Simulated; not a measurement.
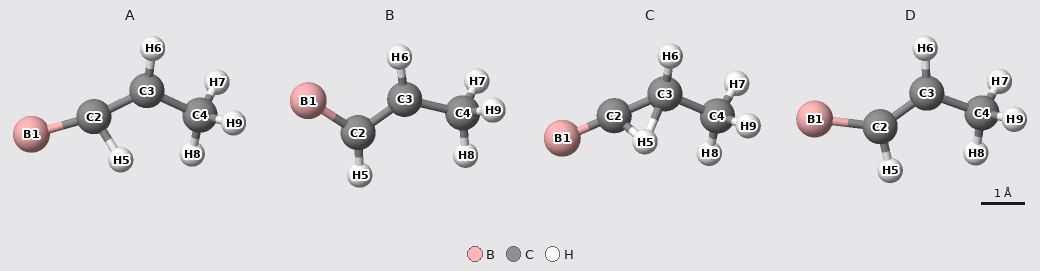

4 geometries from one relaxation of C₃H₅B, in shuffled order. A ball-and-stick model, seen at a tilt.



Computed with RKS PBE-D4/def2-SVP. Settings: force threshold 0.03 eV/Å; at most 250 steps.

Question: Order the frames from highest to lowest energy.

Answer: C, A, D, B. They are steps 0, 3, 6, 13, at +82.4 kcal/mol, +35.0 kcal/mol, +5.40 kcal/mol relative to the last. The largest move after the best rigid fit is that of H5, 1.33 Å. Largest moves by element: H 1.33 Å, B 1.18 Å, C 0.41 Å. Among the contacts that change: C3–H5 1.274 → 2.156 Å, B1–C2 1.352 → 1.535 Å, C2–H5 1.060 → 1.104 Å, C2–C3 1.321 → 1.363 Å. Bond angles that change, for instance: B1–C2–C3 179.9° → 108.8°, C3–C2–H5 63.6° → 121.4°, B1–C2–H5 116.4° → 129.8°. After 13 geometry steps the energy has fallen by 82.4 kcal/mol. The largest force component goes from 3.8 to 0.012 eV/Å.

Cost: the run behind this (9 atoms in its input) needed 6.5 s on 2 threads of AMD EPYC 9B45. The command was `dft run in.yaml --threads 2 --pin off --events-out ev --progress --plain --max-ram 4352MiB`. The host was shared with other jobs. The program was a development build.
